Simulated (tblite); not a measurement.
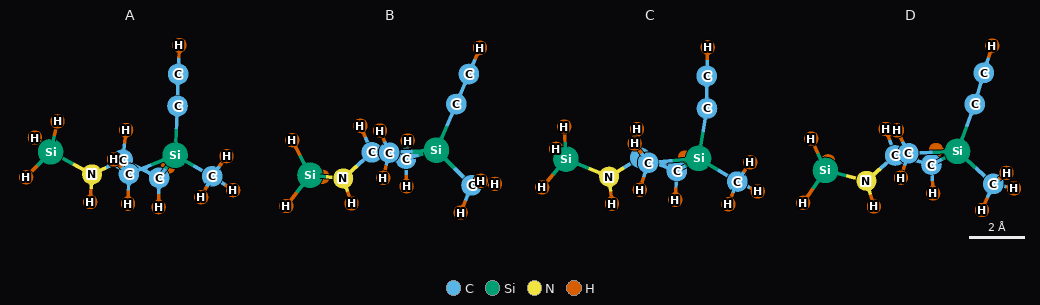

4 geometries from one relaxation of C$_{6}$H$_{13}$NSi$_{2}$, in shuffled order. Style: ball-and-stick. Shown from a free direction.

Level of theory: GFN2-xTB geometry optimisation, gas phase in tblite 0.8.0. 

### Put them in the order of the run, from the start to the converged end.

A, C, D, B. They are steps 0, 41, 75, 177, at +40.1 kcal/mol, +3.97 kcal/mol, +0.80 kcal/mol relative to the last. The energy falls by 40.1 kcal/mol in 177 geometry steps. The atom that moves furthest after the best rigid fit is an H atom (1.91 Å). By element the largest moves are H 1.91 Å, C 1.18 Å, N 1.13 Å, Si 1.03 Å. Among the contacts that change: N–Si 1.797 → 1.716 Å, C–Si 1.824 → 1.899 Å, C–Si 1.854 → 1.911 Å, C–H 1.128 → 1.085 Å. Bond angles that change, for instance: C–C–C 85.6° → 100.1°, C–N–Si 112.3° → 123.9°, N–C–H 117.7° → 107.4°. Among other motions, torsion angles change about C–Si by about 45°, C–C by about 35°, C–C by about 30°. Cost: 6.7 s on 1 thread of Intel(R) Xeon(R) Processor @ 2.50GHz, with other jobs on the host.
